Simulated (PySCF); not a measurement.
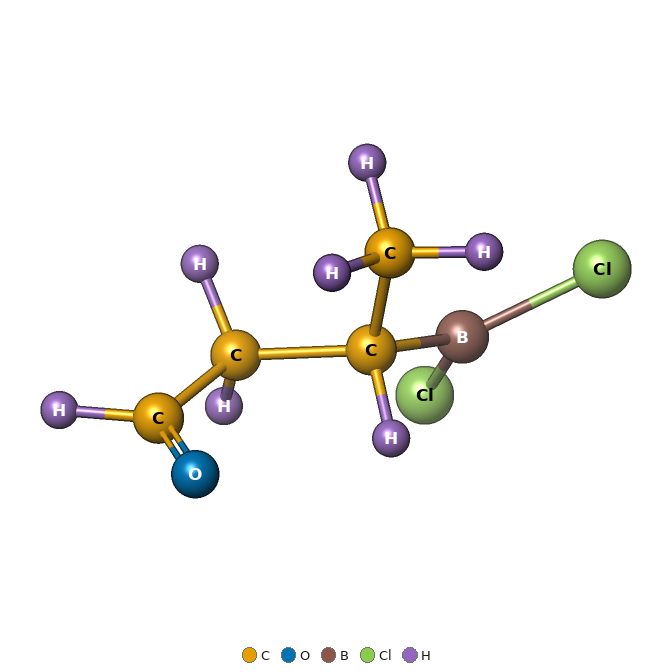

Computed geometry: GFN2-xTB optimisation. No frequency run is at hand to confirm it as a minimum. Method: PBE0/def2-SVPD, gas phase (PySCF 2.14.0). Excitations: vertical, linear response.

Question: What is the lowest vertical singlet excitation?

Answer: 4.42 eV.

Question: What is the brightest of the 8 lowest singlets?

Answer: 7.24 eV.

Question: Estimate the HOMO energy (Kohn–Sham orbital).

Answer: −7.72 eV.

Question: What is the LUMO energy (Kohn–Sham orbital)?

Answer: −1.45 eV.

The geometry is semi-empirical. Around B such bond lengths and angles can be off by a tenth of an ångström or more and by several degrees, and values that hang on the shape move with them.

The TDDFT PBE0/def2-SVPD run behind this (15 atoms in its input) took 90 s on one thread of Arm Neoverse N1, with a peak memory of 0.94 GiB. The host was shared with other jobs.
